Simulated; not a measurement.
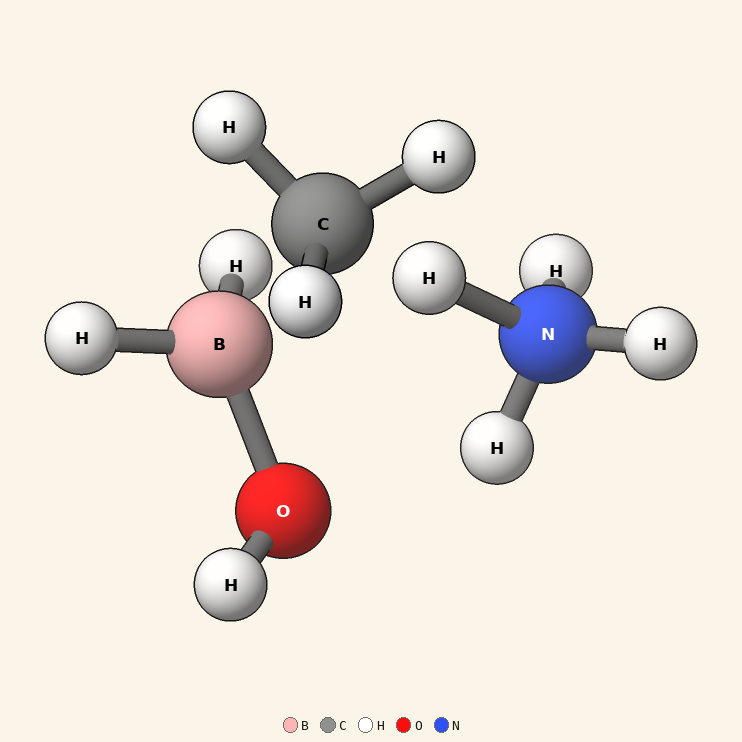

The computed structure is the end point of a PBE0-D4/def2-TZVP saddle-point search. Properties computed with RKS PBE0-D4/def2-TZVPP.

Estimate the HOMO–LUMO gap.

7.26 eV.

What is the HOMO energy (Kohn–Sham orbital)?

−6.84 eV.

Time and hardware: the PBE0-D4/def2-TZVPP run behind this (14 atoms in its input) took 3.6 s on 3 threads of Intel Xeon at 2.3 GHz. The host was shared with other jobs. The program was a development build.
